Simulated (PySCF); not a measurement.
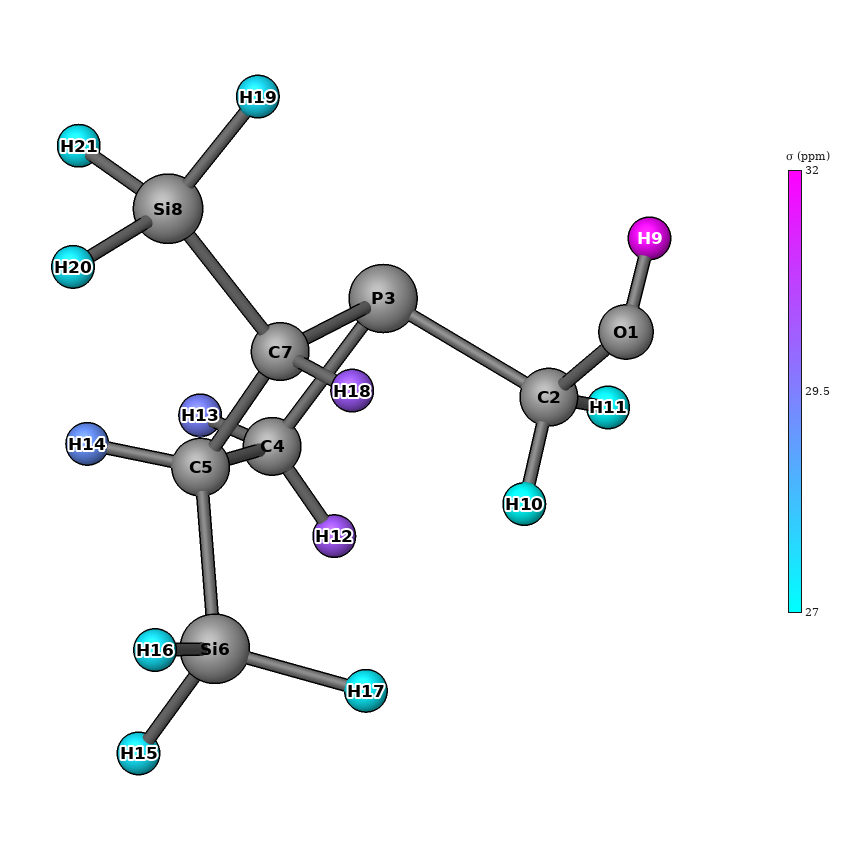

Atoms are coloured by their isotropic NMR shieldings (H only, the others grey). The computed structure is the end point of a PBE0-D3(BJ)/def2-SVP optimisation. No frequency run is at hand to confirm it as a minimum. Method: GIAO ωB97X-D/pcSseg-1 NMR shielding, non-relativistic, gas phase (PySCF 2.14.0).

List the isotropic NMR shieldings of the H atoms.

```csv
atom,σ (ppm)
H9,31.84
H10,27.01
H11,27.12
H12,30.26
H13,29.42
H14,29.08
H15,27.44
H16,27.44
H17,27.27
H18,30.17
H19,27.53
H20,27.40
H21,27.32
```

The wB97X-D/pcSseg-1 NMR shielding run behind this (21 atoms in its input) took 40 s (wall time) on one thread of AMD EPYC 9R14, with a peak memory of 1.3 GiB. The host was shared with other jobs, which can slow a run.
